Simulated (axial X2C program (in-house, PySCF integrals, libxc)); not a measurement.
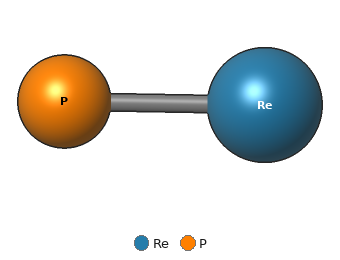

*The molecule at the reference distance of 2.111 Å.*

**ReP⁻: relativistic diatomic calculation**

ReP⁻, single determinant with Ω = 5/2. Level asked for: PBE0, two-component X2C with atomic mean-field Coulomb and Gaunt terms, Re dyall-acv3z, P dyall-av3z (cores contracted) (axial X2C program (in-house, PySCF integrals, libxc)).

Input:
```
{"zs": [75, 15], "q": -1, "bas": ["dyall-acv3z", "dyall-av3z"], "levels": ["PBE0", "HF", "PBE50"], "cc": true, "r0": 2.21, "thr": -2.0, "nmax": 90, "npts": 10, "nst": 2, "ntry": 6}
```

The line is the task of a batch: nuclear charges, charge, bases, the levels to run, a first guess of the distance and further settings. This report covers PBE0 with spin-orbit coupling. The log is that of the reference distance 2.111 Å.

Hardware: 1 thread of Arm Neoverse V2, 24 GiB of memory available, shared host.

The run was one of a batch that the task file lists, launched with:
```bash
python <driver script> task.json out
```

The program's output:
```
two-component X2C + atomic mean field  PBE0
basis functions 256  fitting functions 1265  grid points 5078
iter        total energy     max residual
   1     -17034.854602383     3.19e+00
   2     -17034.923273454     2.18e-03
   3     -17034.923174606     2.24e-03
   4     -17034.923283548     8.87e-04
   5     -17034.923294099     7.15e-04
   6     -17034.923305724     9.12e-05
   7     -17034.923306060     2.08e-05
   8     -17034.923306085     1.25e-05
   9     -17034.923306109     1.03e-05
  10     -17034.923306144     6.44e-06
  11     -17034.923306156     3.23e-06
  12     -17034.923306159     1.86e-06
  13     -17034.923306160     6.52e-07
converged
one-electron -23937.81060431  Coulomb 6995.42850080  exact exchange -88.49713231  xc functional -271.31622034  nuclear repulsion 282.01059322  atomic mean-field constant -14.73844322
```

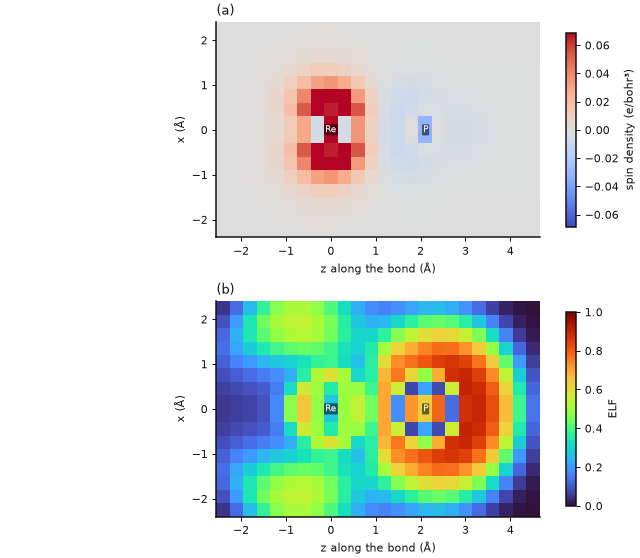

*(a) spin density; (b) electron localisation function, in a plane that holds the axis, at 2.11 Å, on points 0.3 Å apart (one half computed, the other mirrored); the structure near the nuclei is finer than these points.*

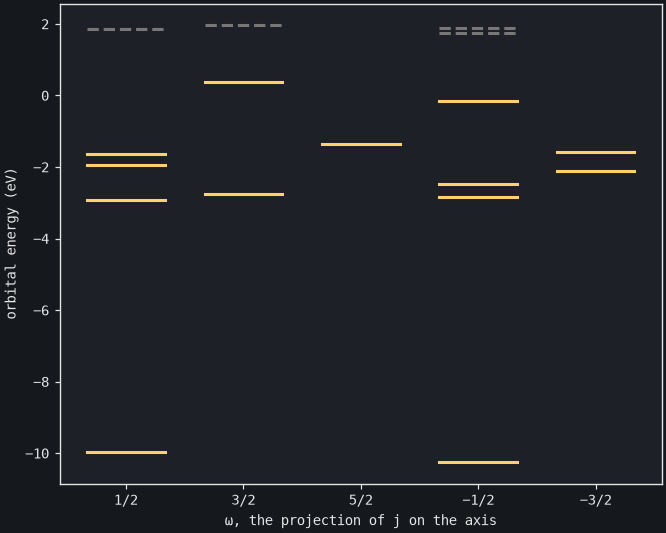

*Orbital energies near the frontier at 2.11 Å, filled (solid) and empty (dashed).*

The highest filled spinor (3/2; 40 % P p, 30 % Re d) lies at 0.38 eV, the lowest empty one (−1/2; 52 % Re p, 24 % P p) at 1.74 eV. A filled level above zero is held only by the finite basis .

Outcome:

```
 quantity                                        value
  outcome  not converged in a step after the SCF shown
wall time                                        8.6 s
```

Diagnosis:

The SCF whose log is shown converged, but a later step did not. The run therefore gave no full result.
